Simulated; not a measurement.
# Bond angles in amorphous 88TeO₂–12Bi₂O₃ (mol %)

Amorphous 88TeO₂–12Bi₂O₃ (mol %) at 5.30 g/cm³. 107 atoms were held at 1800 K for 1 ps with the machine-learned potential MACE-MP-0b2 and cooled to 300 K within 6.6 ps, which gives the atoms little time to settle. After that cell and atoms were relaxed with PBE, which took the density from 6.03 to 5.30 g/cm³.

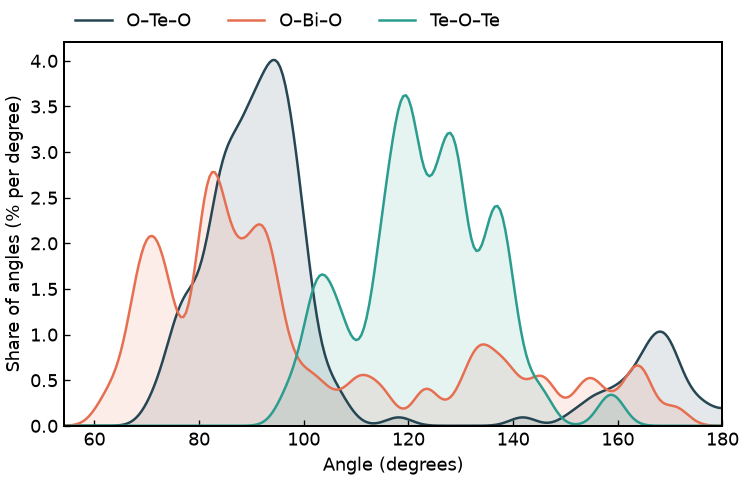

The O–Te–O angles average 102.2° with a standard deviation of 28.6°; 22 of the 29 Te atoms have four neighbours, 4 three and 3 five, counted to 2.6 Å. The O–Bi–O angles average 100.5° with a standard deviation of 29.4°; 3 of the 8 Bi atoms have five neighbours, 2 four, 1 three, 1 six and 1 seven, counted to 2.8 Å. The Te–O–Te angles average 123.1° with a standard deviation of 12.7°. The curves are smoothed by 2.5°.

Values given without a source come from calculations.

The run (cell relaxation, PBE, Bi8Te29O70, 107 atoms, k-mesh 1×1×1, cutoff 420 eV) took 24 min on 4 threads of Intel Xeon 6975P-C (Granite Rapids), shared host.
